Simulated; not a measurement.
CH6BNOSSi (SMILES CSB1O[SiH]1N)

Input file:

```
crystal:
  periodic: [false, false, false]
  atoms:
    - { symbol: C, position_ang: [-0.755, -1.1024, 1.7006] }
    - { symbol: S, position_ang: [0.14, 0.3306, 2.3793] }
    - { symbol: B, position_ang: [1.0198, 0.7099, 0.7556] }
    - { symbol: O, position_ang: [2.0342, 0.3051, -0.3077] }
    - { symbol: Si, position_ang: [0.8261, 1.1848, -1.1684] }
    - { symbol: "N", position_ang: [-0.1842, 0.0894, -2.1194] }
    - { symbol: H, position_ang: [-0.0918, -1.8205, 1.2698] }
    - { symbol: H, position_ang: [-1.4578, -0.6753, 0.896] }
    - { symbol: H, position_ang: [-1.397, -1.5066, 2.5409] }
    - { symbol: H, position_ang: [1.5399, 2.2532, -1.8548] }
    - { symbol: H, position_ang: [-0.02495, 0.30659, -3.11442] }
    - { symbol: H, position_ang: [0.19218, -0.87705, -1.95766] }
basis:
  gaussian: { orbitals: "6-31G" }
hamiltonian:
  xc: r2scan
  dispersion: d4
relax:
  f_tol: 0.015
  max_steps: 40
output:
  orbitals: {}
```

Command:

```sh
dft run input.yaml --threads 1 --pin off --max-ram 2048MiB --backend cpu --events-out ev --progress --plain --runs-dir out
```

The fields are those of the relaxed geometry.

These are results of RKS r2SCAN-D4/6-31G, not measurements.

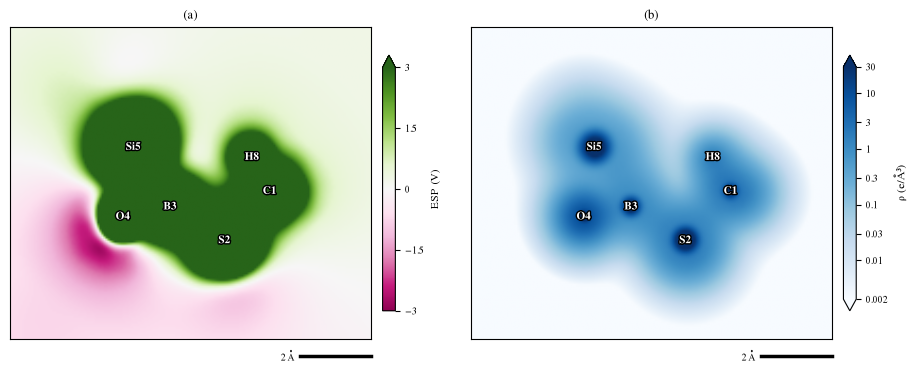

Figure 1. (a) electrostatic potential; (b) electron density on the plane of atoms S2, B3 and Si5.

Question: Read the bonding off the picture.

Answer: The plane passes through C, S, B, O, Si and H nuclei.
B–O (1.35 Å): ρ at the midpoint is about 2 e/Å³.
B–S (1.82 Å): ρ is about 1 e/Å³ halfway.
C–S (1.90 Å): ρ is about 0.92 e/Å³ halfway.
Si–B (1.97 Å): ρ at the midpoint is about 0.61 e/Å³.
Si–O (1.99 Å): ρ at the midpoint is about 0.52 e/Å³, with its minimum of 0.44 e/Å³ about 0.8 Å from Si.
In this plane, outside the dense part of the molecule, the potential is most negative (−2.8 V) near O4.

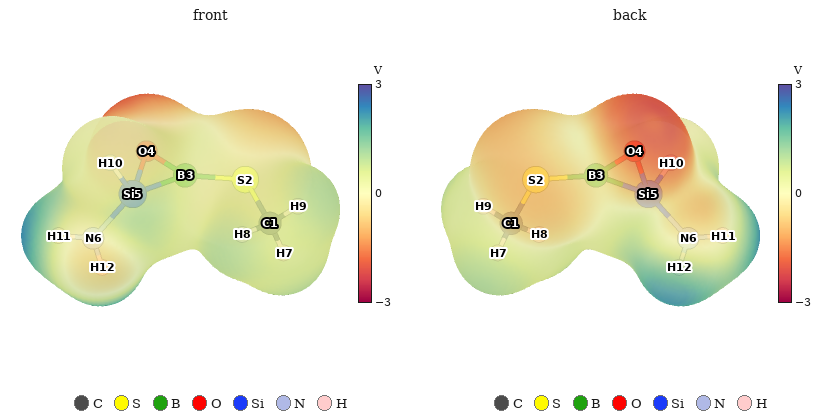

Figure 2. The electrostatic potential painted on the density surface at 0.002 e/bohr³, seen from the front and from behind; red is negative and blue positive.

Question: Where is the surface potential most negative and most positive?

Answer: The most negative region (about −2.1 V) lies over O4, the most positive (about +2.2 V) over H11 and H12. O4 is a likely acceptor of a hydrogen bond.

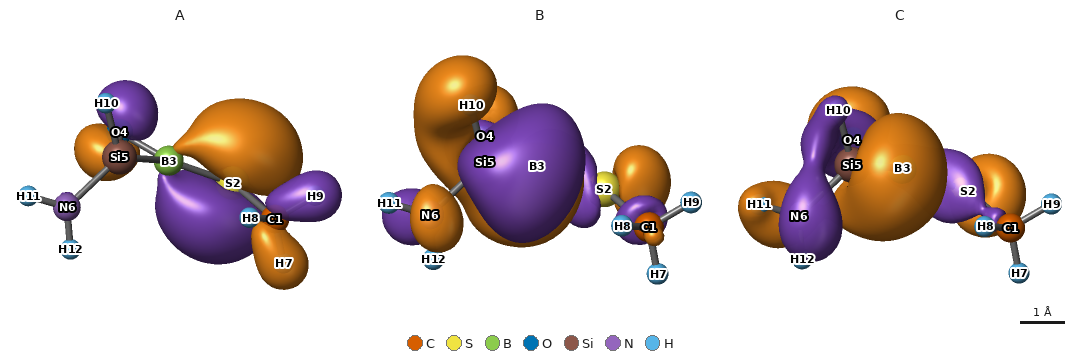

Figure 3. Three frontier orbitals at ±0.08 Å⁻³ᐟ² (orange and purple are the two phases), in no order.

Question: Order the three orbitals by energy and name them.

Answer: A is the HOMO−1 (−6.25 eV). It lies mainly on S2 (about 70 %) and O4 (about 15 %); largely a lone pair of S2. C is the HOMO (−5.82 eV). It lies mainly on O4 (about 30 %), Si5 (about 25 %), N6 (about 15 %), B3 (about 10 %) and S2 (about 10 %). B is the LUMO (−1.07 eV). By Hirshfeld shares it lies mainly on Si5 (about 40 %), B3 (about 20 %), O4 (about 10 %), S2 (about 10 %), H10 (about 5 %) and N6 (about 5 %).

Question: What is the HOMO–LUMO gap?

Answer: 4.75 eV between the orbital energies.

Run time: the r2SCAN-D4/6-31G relaxation behind this (12 atoms in its input) took 5.1 min on one thread of Arm Neoverse V1, with a peak memory of 0.26 GiB. The host was shared with other jobs. The program was a development build.
